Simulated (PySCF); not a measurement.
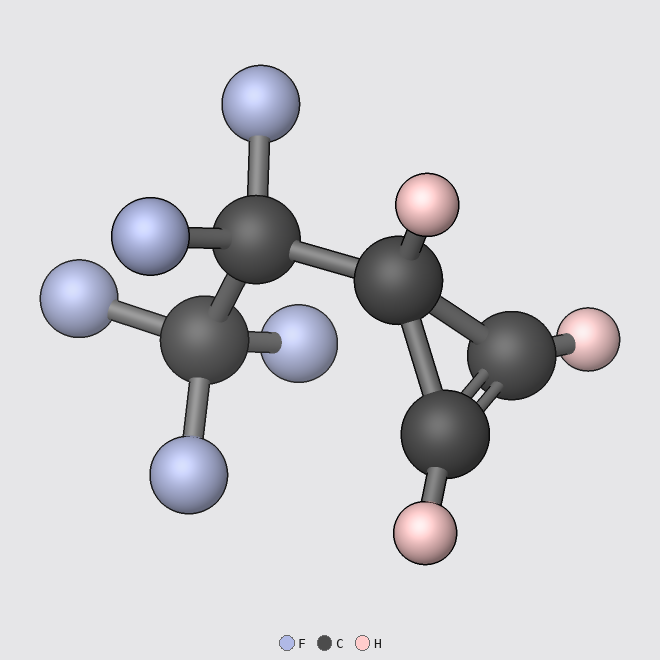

Geometry: an end point of a reaction path computed with GFN2-xTB. Method: PBE0/pcSseg-1, gas phase (PySCF 2.14.0).

Predict the main results.

The species is C5H3F5 (`FC(F)(F)C(F)(F)C1C=C1`).
- dipole moment: 2.91 D
- HOMO energy (Kohn–Sham orbital): −8.21 eV
- LUMO energy (Kohn–Sham orbital): −0.67 eV
- HOMO–LUMO gap: 7.54 eV

Run time: the PBE0/pcSseg-1 NMR shielding run behind this (13 atoms in its input) took 23 s (wall time) on one thread of Arm Neoverse V1, with a peak memory of 0.9 GiB. The host was shared with other jobs.
